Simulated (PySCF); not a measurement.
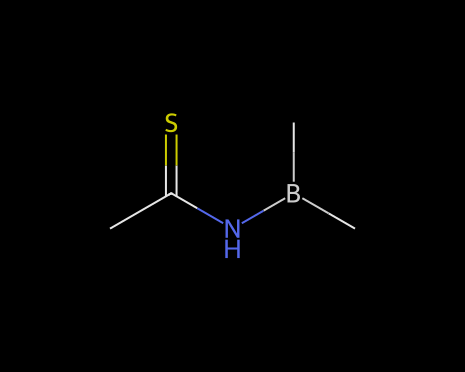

The geometry was computed by an optimisation with GFN2-xTB. No frequency run is at hand to confirm it as a minimum. Level of theory: ωB97X-D/def2-SVPD, gas phase (PySCF 2.14.0). Excitations: vertical, linear response.

What does the calculation give?

The species is C₄H₁₀BNS (`CB(C)NC(C)=S`).
- dipole moment: 3.52 D
- HOMO energy (Kohn–Sham orbital): −8.17 eV
- LUMO energy (Kohn–Sham orbital): −0.02 eV
- HOMO–LUMO gap: 8.15 eV
- mean static polarisability: 96.5 bohr³
- lowest vertical singlet excitation: 3.04 eV
- its oscillator strength: 0.000
- brightest of the 8 lowest singlets: 5.03 eV
- its oscillator strength: 0.41

The geometry is semi-empirical. Around B such bond lengths and angles can be off by a tenth of an ångström or more and by several degrees, and values that hang on the shape move with them.

The TDDFT wB97X-D/def2-SVPD run behind this (17 atoms in its input) took 44 s of wall time on one thread (processor not recorded).
